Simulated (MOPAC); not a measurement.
## Run report: AlH2BrO2 (charge +1), geometry relaxation (part 1 of 2)

- system: AlH2BrO2, charge +1, multiplicity 2
- method: MNDOD, unrestricted (MOPAC 23.2.5)

The geometry was optimised with MNDOD.

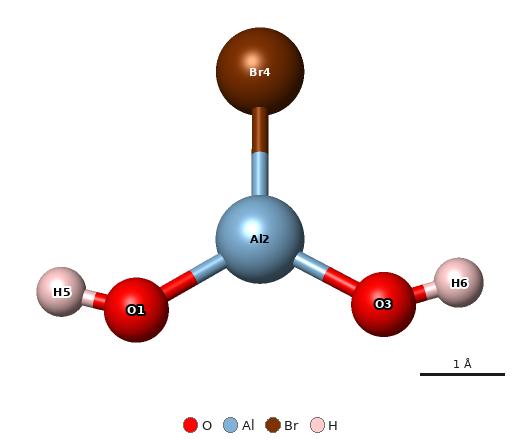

**Figure 1.** The input geometry (ball-and-stick view, seen at a tilt; atoms are numbered from 1 in the order of the input). Sticks mark near contacts.

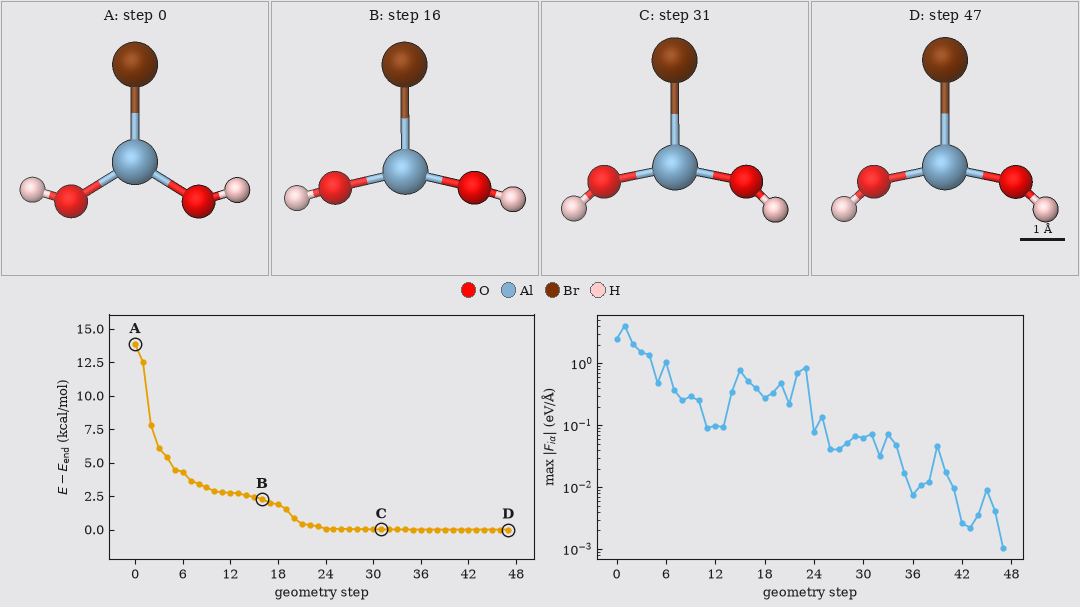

**Figure 2.** Frames of the relaxation (ball-and-stick view, seen at a tilt) above the curves, on which the letters mark them (steps are counted from 0).

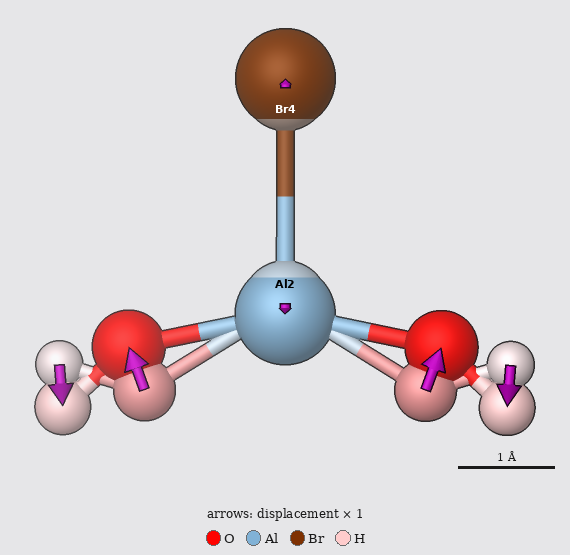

**Figure 3.** Start (faint) and end (solid) with the displacements as pink arrows, at true length (ball-and-stick view, seen at a tilt). The two geometries are laid on each other by the best rigid fit. The energy falls by 13.9 kcal/mol in 47 geometry steps. Largest force component: 2.5 eV/Å at the start, 0.001 eV/Å at the end. The largest moves after the best rigid fit, 0.49 Å, are those of O1 and O3. By element the largest moves are O 0.49 Å, H 0.45 Å, Al 0.12 Å, Br 0.10 Å. Among the contacts that change: Al2–Br4 2.255 → 2.481 Å, Al2–O3 1.748 → 1.692 Å. Among the angles that change: O1–Al2–O3 116.9° → 157.0°, O1–Al2–Br4 121.5° → 101.5°, Al2–O1–H5 131.9° → 149.3°. (Atoms are counted from 1 in the order of the input.)

The input that produced these results follows, with the program's output.

### Input (albrh2o2.mop)
```
MNDOD GNORM=0.05 CYCLES=300 CHARGE=1 DISP UHF AUX(PRECISION=9) THREADS=1
job AlBrH2O2

O -0.095020 1 1.458980 1 -0.854811 1
Al -0.053741 1 -0.083712 1 -0.034983 1
O 1.141315 1 -0.278638 1 1.225110 1
Br -1.477428 1 -1.746511 1 -0.577208 1
H -0.638544 1 1.787235 1 -1.550246 1
H 1.347561 1 -1.004118 1 1.789044 1
```

Launched with:
```bash
mopac albrh2o2.mop
```

### The program's output
```
MOPAC v23.2.5
MNDOD CALCULATION RESULTS

 *  MNDOD      - The MNDOD Hamiltonian to be used
 *  UHF        - UNRESTRICTED HARTREE-FOCK CALCULATION
 *
 *
 *
 *                 CHARGE ON SYSTEM = +1
 *
 *
 *
 *  THREADS=1  - MULTI-THREADING NOT USED
 *  CYCLES=    - DO A MAXIMUM OF 300 STEPS
 *  GNORM      - EXIT WHEN GRADIENT NORM DROPS BELOW 0.050
 *  AUX        - OUTPUT AUXILIARY INFORMATION
 *  DISP       - PRINT DISPERSION AND HYDROGEN BOND ENERGIES
MNDOD GNORM=0.05 CYCLES=300 CHARGE=1 DISP UHF AUX(PRECISION=9) THREADS=1
 job AlBrH2O2

   ATOM   CHEMICAL          X               Y               Z
  NUMBER   SYMBOL      (ANGSTROMS)     (ANGSTROMS)     (ANGSTROMS)

     1       O         -0.09502000  *   1.45898000  *  -0.85481100  *
     2      Al         -0.05374100  *  -0.08371200  *  -0.03498300  *
     3       O          1.14131500  *  -0.27863800  *   1.22511000  *
     4      Br         -1.47742800  *  -1.74651100  *  -0.57720800  *
     5       H         -0.63854400  *   1.78723500  *  -1.55024600  *
     6       H          1.34756100  *  -1.00411800  *   1.78904400  *

          CARTESIAN COORDINATES

    NO.       ATOM           X           Y           Z

     1         O         -0.0950      1.4590     -0.8548
     2        Al         -0.0537     -0.0837     -0.0350
     3         O          1.1413     -0.2786      1.2251
     4        Br         -1.4774     -1.7465     -0.5772
     5         H         -0.6385      1.7872     -1.5502
     6         H          1.3476     -1.0041      1.7890

           Empirical Formula: H2 O2 Al Br  =     6 atoms

      MOLECULAR POINT GROUP   :   C2v

          UHF CALCULATION, NO. OF ALPHA ELECTRONS =   12
                           NO. OF BETA  ELECTRONS =   11

          Geometry optimization using EF

          DIAGONAL MATRIX USED AS START HESSIAN

 CYCLE:     1 TIME:   0.000 TIME LEFT:  2.00D  GRAD.:    95.962 HEAT:  72.18573
 CYCLE:     2 TIME:   0.008 TIME LEFT:  2.00D  GRAD.:   173.648 HEAT:  70.84769
 CYCLE:     3 TIME:   0.008 TIME LEFT:  2.00D  GRAD.:    94.646 HEAT:  66.13722
 CYCLE:     4 TIME:   0.000 TIME LEFT:  2.00D  GRAD.:    79.377 HEAT:  64.39929
 CYCLE:     5 TIME:   0.008 TIME LEFT:  2.00D  GRAD.:    60.677 HEAT:  63.77841
 CYCLE:     6 TIME:   0.000 TIME LEFT:  2.00D  GRAD.:    24.863 HEAT:  62.80078
 CYCLE:     7 TIME:   0.008 TIME LEFT:  2.00D  GRAD.:    45.588 HEAT:  62.66319
 CYCLE:     8 TIME:   0.000 TIME LEFT:  2.00D  GRAD.:    17.153 HEAT:  61.99860
 CYCLE:     9 TIME:   0.008 TIME LEFT:  2.00D  GRAD.:    11.032 HEAT:  61.74672
 CYCLE:    10 TIME:   0.000 TIME LEFT:  2.00D  GRAD.:    13.132 HEAT:  61.48576
 CYCLE:    11 TIME:   0.000 TIME LEFT:  2.00D  GRAD.:    11.666 HEAT:  61.18908
 CYCLE:    12 TIME:   0.008 TIME LEFT:  2.00D  GRAD.:     4.014 HEAT:  61.11325
 CYCLE:    13 TIME:   0.000 TIME LEFT:  2.00D  GRAD.:     4.497 HEAT:  61.08518
 CYCLE:    14 TIME:   0.008 TIME LEFT:  2.00D  GRAD.:     5.259 HEAT:  61.04253
 CYCLE:    15 TIME:   0.000 TIME LEFT:  2.00D  GRAD.:    16.350 HEAT:  60.88011
 CYCLE:    16 TIME:   0.008 TIME LEFT:  2.00D  GRAD.:    36.483 HEAT:  60.78053
 CYCLE:    17 TIME:   0.000 TIME LEFT:  2.00D  GRAD.:    24.506 HEAT:  60.61004
 CYCLE:    18 TIME:   0.008 TIME LEFT:  2.00D  GRAD.:    20.794 HEAT:  60.33843
 CYCLE:    19 TIME:   0.000 TIME LEFT:  2.00D  GRAD.:    13.790 HEAT:  60.21612
 CYCLE:    20 TIME:   0.008 TIME LEFT:  2.00D  GRAD.:    17.324 HEAT:  59.88527
 CYCLE:    21 TIME:   0.008 TIME LEFT:  2.00D  GRAD.:    19.029 HEAT:  59.18153
 CYCLE:    22 TIME:   0.000 TIME LEFT:  2.00D  GRAD.:    11.678 HEAT:  58.77180
 CYCLE:    23 TIME:   0.008 TIME LEFT:  2.00D  GRAD.:    29.434 HEAT:  58.67075
 CYCLE:    24 TIME:   0.000 TIME LEFT:  2.00D  GRAD.:    30.101 HEAT:  58.58487
 CYCLE:    25 TIME:   0.008 TIME LEFT:  2.00D  GRAD.:     3.667 HEAT:  58.39886
 CYCLE:    26 TIME:   0.000 TIME LEFT:  2.00D  GRAD.:     6.480 HEAT:  58.38944
 CYCLE:    27 TIME:   0.000 TIME LEFT:  2.00D  GRAD.:     2.032 HEAT:  58.38028
 CYCLE:    28 TIME:   0.008 TIME LEFT:  2.00D  GRAD.:     1.851 HEAT:  58.37639
 CYCLE:    29 TIME:   0.000 TIME LEFT:  2.00D  GRAD.:     2.805 HEAT:  58.36937
 CYCLE:    30 TIME:   0.008 TIME LEFT:  2.00D  GRAD.:     3.327 HEAT:  58.36069
 CYCLE:    31 TIME:   0.000 TIME LEFT:  2.00D  GRAD.:     2.735 HEAT:  58.35052
 CYCLE:    32 TIME:   0.000 TIME LEFT:  2.00D  GRAD.:     2.978 HEAT:  58.34553
 CYCLE:    33 TIME:   0.008 TIME LEFT:  2.00D  GRAD.:     1.665 HEAT:  58.34335
 CYCLE:    34 TIME:   0.000 TIME LEFT:  2.00D  GRAD.:     2.634 HEAT:  58.34023
 CYCLE:    35 TIME:   0.008 TIME LEFT:  2.00D  GRAD.:     1.787 HEAT:  58.33887
 CYCLE:    36 TIME:   0.000 TIME LEFT:  2.00D  GRAD.:     0.729 HEAT:  58.33767
 CYCLE:    37 TIME:   0.000 TIME LEFT:  2.00D  GRAD.:     0.440 HEAT:  58.33724
 CYCLE:    38 TIME:   0.008 TIME LEFT:  2.00D  GRAD.:     0.497 HEAT:  58.33707
 CYCLE:    39 TIME:   0.000 TIME LEFT:  2.00D  GRAD.:     0.570 HEAT:  58.33678
 CYCLE:    40 TIME:   0.008 TIME LEFT:  2.00D  GRAD.:     1.496 HEAT:  58.33450
 CYCLE:    41 TIME:   0.000 TIME LEFT:  2.00D  GRAD.:     0.556 HEAT:  58.33397
 CYCLE:    42 TIME:   0.000 TIME LEFT:  2.00D  GRAD.:     0.366 HEAT:  58.33370
 CYCLE:    43 TIME:   0.008 TIME LEFT:  2.00D  GRAD.:     0.119 HEAT:  58.33366
 CYCLE:    44 TIME:   0.000 TIME LEFT:  2.00D  GRAD.:     0.093 HEAT:  58.33365
 CYCLE:    45 TIME:   0.008 TIME LEFT:  2.00D  GRAD.:     0.118 HEAT:  58.33364
 CYCLE:    46 TIME:   0.000 TIME LEFT:  2.00D  GRAD.:     0.309 HEAT:  58.33367
 CYCLE:    47 TIME:   0.000 TIME LEFT:  2.00D  GRAD.:     0.132 HEAT:  58.33358
 CYCLE:    48 TIME:   0.008 TIME LEFT:  2.00D  GRAD.:     0.043 HEAT:  58.33360

     GRADIENT =  0.04285 IS LESS THAN CUTOFF =  0.05000

 -------------------------------------------------------------------------------
 MNDOD GNORM=0.05 CYCLES=300 CHARGE=1 DISP UHF AUX(PRECISION=9) THREADS=1
 job AlBrH2O2

     GEOMETRY OPTIMISED USING EIGENVECTOR FOLLOWING (EF).
     SCF FIELD WAS ACHIEVED

                              MNDOD CALCULATION

          FINAL HEAT OF FORMATION =         58.33360 KCAL/MOL =     244.06777 KJ/MOL

          TOTAL ENERGY            =     -22240.28065 KCAL/MOL = ELECTRONIC ENERGY + CORE-CORE REPULSION
          ENERGY OF ATOMS         =      22298.61424 KCAL/MOL
                              SUM =         58.33360 KCAL/MOL
          DISPERSION ENERGY       =          0.00000 KCAL/MOL
                              SUM =         58.33360 KCAL/MOL = FINAL HEAT OF FORMATION

          TOTAL ENERGY            =       -964.41094 EV
          ELECTRONIC ENERGY       =      -2103.87651 EV
          CORE-CORE REPULSION     =       1139.46557 EV
          COSMO AREA              =        119.02 SQUARE ANGSTROMS
          COSMO VOLUME            =        106.45 CUBIC ANGSTROMS

          GRADIENT NORM           =          0.04285          =       0.01750 PER ATOM
          IONIZATION POTENTIAL    =         16.304619 EV
          ALPHA SOMO LUMO (EV)    =        -16.802 -5.327
          BETA  SOMO LUMO (EV)    =        -16.305 -9.236
          NO. OF ALPHA ELECTRONS  =         12
          NO. OF BETA  ELECTRONS  =         11
          MOLECULAR WEIGHT        =        140.9001         POINT GROUP:  C2v

          MOLECULAR DIMENSIONS (Angstroms)

            Atom       Atom       Distance
            H     6    H     5     4.70936
            H     5   Br     4     3.45293
            O     3    O     1     0.00230

          SCF CALCULATIONS        =         54

          WALL-CLOCK TIME         =      0.180 SECONDS
          COMPUTATION TIME        =      0.178 SECONDS

   ATOM   CHEMICAL          X               Y               Z
  NUMBER   SYMBOL      (ANGSTROMS)     (ANGSTROMS)     (ANGSTROMS)

     1       O         -0.37877671  *   1.31822581  *  -1.04352528  *
     2      Al          0.09901360  *   0.10015286  *   0.02854240  *
     3       O          0.99967286  *  -0.61790998  *   1.26737903  *
     4      Br         -1.45535552  *  -1.73455608  *  -0.58171096  *
     5       H         -0.26978290  *   2.19339776  *  -1.37582406  *
     6       H          1.68680373  *  -0.55550886  *   1.90950626  *

                             CARTESIAN COORDINATES

   1    O       -0.378776713     1.318225811    -1.043525276
   2   Al        0.099013601     0.100152862     0.028542402
   3    O        0.999672863    -0.617909980     1.267379028
   4   Br       -1.455355523    -1.734556080    -0.581710957
   5    H       -0.269782904     2.193397757    -1.375824060
   6    H        1.686803730    -0.555508861     1.909506259

           Empirical Formula: H2 O2 Al Br  =     6 atoms

      MOLECULAR POINT GROUP   :   C2v

          ALPHA EIGENVALUES
 -45.18175 -45.08975 -26.87743 -24.28709 -23.94619 -19.09937 -18.47450 -18.29818
 -18.22853 -17.56477 -17.40450 -16.80152  -5.32674  -4.15218  -3.27737  -1.31363
   2.00238   2.35059   7.87147   7.95067   9.95102   9.98317  11.47660  29.76650
  29.82985  30.05806  30.35693  30.44241

           BETA EIGENVALUES
 -45.15439 -45.06077 -24.76347 -24.25445 -23.48512 -18.98412 -18.45876 -18.21769
 -17.92702 -17.06034 -16.30462  -9.23623  -5.21821  -4.15943  -3.26727  -1.28368
   2.00724   2.36016   7.85579   7.95602   9.98090   9.98219  11.49634  30.56344
  30.60430  31.15832  31.36800  31.51094

              NET ATOMIC CHARGES AND DIPOLE CONTRIBUTIONS

  ATOM NO.   TYPE          CHARGE      No. of ELECS.   s-Pop       p-Pop       d-Pop
    1          O          -0.435021        6.4350     1.69317     4.74185
    2         Al           0.794161        2.2058     0.55729     1.23872     0.40983
    3          O          -0.434939        6.4349     1.69327     4.74167
    4         Br           0.463167        6.5368     1.94545     4.58349     0.00789
    5          H           0.306331        0.6937     0.69367
    6          H           0.306300        0.6937     0.69370
 DIPOLE           X         Y         Z       TOTAL
 POINT-CHG.     1.413     1.664     0.550     2.252
 HYBRID         0.706     0.833     0.276     1.127
 SUM            2.120     2.497     0.826     3.378

          ATOMIC ORBITAL ELECTRON POPULATIONS

     Atom    s        px        py        pz      x^2-y^2     xz        z^2       yz        xy
    1  O   1.69317   1.76078   1.32707   1.65401
    2 Al   0.55729   0.40144   0.44276   0.39451   0.07269   0.06401   0.10480   0.08487   0.08346
    3  O   1.69327   1.50972   1.74308   1.48887
    4 Br   1.94545   1.66225   1.45383   1.46742   0.00176   0.00154   0.00101   0.00113   0.00245
    5  H   0.69367
    6  H   0.69370

                    (SZ)    =    0.500000
                    (S**2)  =    0.752539

          ATOMIC ORBITAL SPIN POPULATIONS

    Atom   Total    s     px     py     pz   x^2-y^2  xz     z^2    yz     xy
         Atomic
    1  O  0.0091  0.001  0.004  0.003  0.001
    2 Al -0.0265 -0.010 -0.007 -0.008 -0.001  0.002  0.001 -0.000 -0.001 -0.002
    3  O  0.0091  0.001  0.002  0.006  0.000
    4 Br  1.0076  0.009  0.178  0.345  0.476  0.000 -0.000 -0.000 -0.000 -0.000
    5  H  0.0004  0.000
    6  H  0.0004  0.000

 *                    *
 * JOB ENDED NORMALLY *
 *                    *

 TOTAL JOB TIME:             0.19 SECONDS

 == MOPAC DONE ==
```

### Trajectory as extended XYZ (Å, eV, eV/Å), 48 frames, from step=0 to step=47
```
6
Properties=species:S:1:pos:R:3:forces:R:3 step=0 energy=3.13027
O    -0.0950    1.4590   -0.8548   -0.3803  -0.9993   0.1363
Al   -0.0537   -0.0837   -0.0350    2.1015   2.4551   0.8004
O     1.1413   -0.2786    1.2251   -0.8121  -0.3934  -0.5902
Br   -1.4774   -1.7465   -0.5772   -1.1980  -1.3989  -0.4562
H    -0.6385    1.7872   -1.5502    0.0120   0.3541  -0.1675
H     1.3476   -1.0041    1.7890    0.2769  -0.0175   0.2772
6
Properties=species:S:1:pos:R:3:forces:R:3 step=1 energy=3.07225
O    -0.0921    1.4118   -0.8624   -1.6332   1.8077  -2.4453
Al    0.0017    0.0335    0.0546   -1.3790   0.1551  -1.3808
O     1.1260   -0.2954    1.1634    2.4447  -3.0876   4.0828
Br   -1.5052   -1.7879   -0.5993   -0.2856  -0.2928  -0.0906
H    -0.6349    1.8033   -1.5772    1.0847  -0.4573   1.2648
H     1.3540   -1.0042    1.8253   -0.2316   1.8748  -1.4309
6
Properties=species:S:1:pos:R:3:forces:R:3 step=2 energy=2.86798
O    -0.1116    1.4285   -0.8937    0.2191   0.3796   0.0147
Al    0.0118    0.0719    0.0448    0.2100  -0.7430   0.4141
O     1.1479   -0.3385    1.2123   -0.5436   1.4721  -1.3414
Br   -1.5134   -1.8010   -0.6013   -0.0856  -0.0800   0.0029
H    -0.6273    1.8045   -1.5540   -0.7122   0.9441  -1.1377
H     1.3575   -0.9816    1.8007    0.9124  -1.9728   2.0474
6
Properties=species:S:1:pos:R:3:forces:R:3 step=3 energy=2.79262
O    -0.1204    1.4664   -0.9129    0.7632  -1.3419   1.5240
Al    0.0042    0.0429    0.0419    0.3994   0.8085  -0.3188
O     1.1622   -0.3397    1.2196    0.0347  -0.9805   0.7690
Br   -1.5124   -1.7990   -0.5996   -0.1284  -0.1189  -0.0291
H    -0.6324    1.8253   -1.5754   -1.0059   0.9263  -1.4072
H     1.3708   -1.0165    1.8688   -0.0630   0.7065  -0.5379
6
Properties=species:S:1:pos:R:3:forces:R:3 step=4 energy=2.76569
O    -0.1180    1.4551   -0.8964   -1.0958   0.7509  -1.3707
Al    0.0062    0.0556    0.0296    0.7939  -0.1694   0.6028
O     1.1636   -0.3442    1.2262   -0.3450  -0.5302   0.1322
Br   -1.5142   -1.8017   -0.5990   -0.0980  -0.0991  -0.0110
H    -0.6456    1.8439   -1.6094    0.7742  -0.3450   0.9306
H     1.3747   -1.0136    1.8693   -0.0292   0.3927  -0.2839
6
Properties=species:S:1:pos:R:3:forces:R:3 step=5 energy=2.72330
O    -0.1278    1.4540   -0.9162   -0.4496  -0.0151  -0.3076
Al    0.0254    0.0731    0.0562    0.0149   0.3686  -0.4505
O     1.1561   -0.3583    1.2214   -0.0575  -0.0234   0.0199
Br   -1.5179   -1.8071   -0.6027   -0.0108   0.0209   0.0260
H    -0.6445    1.8508   -1.6057    0.2194  -0.0231   0.2325
H     1.3761   -1.0024    1.8593    0.2837  -0.3279   0.4798
6
Properties=species:S:1:pos:R:3:forces:R:3 step=6 energy=2.71733
O    -0.1455    1.4523   -0.9273    0.4247  -0.3250   0.6132
Al    0.0441    0.1048    0.0447    0.4406  -0.5652   0.4777
O     1.1531   -0.3830    1.2306   -0.2084  -0.2467   0.0822
Br   -1.5212   -1.8137   -0.6020    0.0740   0.1240   0.0507
H    -0.6385    1.8592   -1.5858   -0.7096   0.8143  -1.0672
H     1.3851   -1.0107    1.9001   -0.0214   0.1987  -0.1566
6
Properties=species:S:1:pos:R:3:forces:R:3 step=7 energy=2.68851
O    -0.1555    1.4602   -0.9361    0.0117  -0.3737   0.2920
Al    0.0495    0.1002    0.0518    0.2340   0.0713  -0.0767
O     1.1538   -0.3932    1.2349   -0.1852  -0.2015   0.0675
Br   -1.5202   -1.8122   -0.6018    0.0827   0.1322   0.0547
H    -0.6438    1.8793   -1.6159   -0.1410   0.2178  -0.2311
H     1.3904   -1.0118    1.9092   -0.0021   0.1540  -0.1064
6
Properties=species:S:1:pos:R:3:forces:R:3 step=8 energy=2.67759
O    -0.1675    1.4502   -0.9401   -0.2533   0.0299  -0.1804
Al    0.0619    0.1093    0.0530    0.1046  -0.0503  -0.0988
O     1.1451   -0.4060    1.2357   -0.1298  -0.0879   0.0136
Br   -1.5182   -1.8095   -0.6009    0.0929   0.1408   0.0569
H    -0.6469    1.8955   -1.6225    0.1332  -0.0474   0.1627
H     1.3945   -1.0075    1.9149    0.0524   0.0149   0.0461
6
Properties=species:S:1:pos:R:3:forces:R:3 step=9 energy=2.66628
O    -0.1937    1.4433   -0.9500   -0.2409   0.0519  -0.2055
Al    0.0821    0.1148    0.0466    0.0142  -0.0010  -0.1313
O     1.1305   -0.4309    1.2421   -0.1033  -0.0466  -0.0137
Br   -1.5124   -1.8017   -0.5972    0.0973   0.1372   0.0485
H    -0.6489    1.9203   -1.6310    0.2051  -0.1746   0.2928
H     1.4029   -1.0036    1.9370    0.0276   0.0331   0.0092
6
Properties=species:S:1:pos:R:3:forces:R:3 step=10 energy=2.65341
O    -0.2377    1.4235   -0.9590   -0.1572   0.1094  -0.2065
Al    0.1122    0.1126    0.0252   -0.0751  -0.0245  -0.0160
O     1.0968   -0.4680    1.2496   -0.0016  -0.0878   0.0578
Br   -1.4963   -1.7799   -0.5878    0.0551   0.0653   0.0116
H    -0.6497    1.9514   -1.6272    0.1886  -0.1733   0.2525
H     1.4139   -0.9905    1.9665   -0.0097   0.1109  -0.0993
6
Properties=species:S:1:pos:R:3:forces:R:3 step=11 energy=2.65012
O    -0.2497    1.4156   -0.9600   -0.0451   0.0014  -0.0561
Al    0.1175    0.1067    0.0171   -0.0906  -0.0029   0.0101
O     1.0850   -0.4769    1.2506   -0.0057  -0.0371  -0.0064
Br   -1.4891   -1.7702   -0.5842    0.0169   0.0131  -0.0089
H    -0.6483    1.9551   -1.6199    0.0813  -0.0192   0.0629
H     1.4160   -0.9832    1.9693    0.0431   0.0448  -0.0017
```

Hardware used: one thread of Arm Neoverse V1. The host was shared with other jobs.
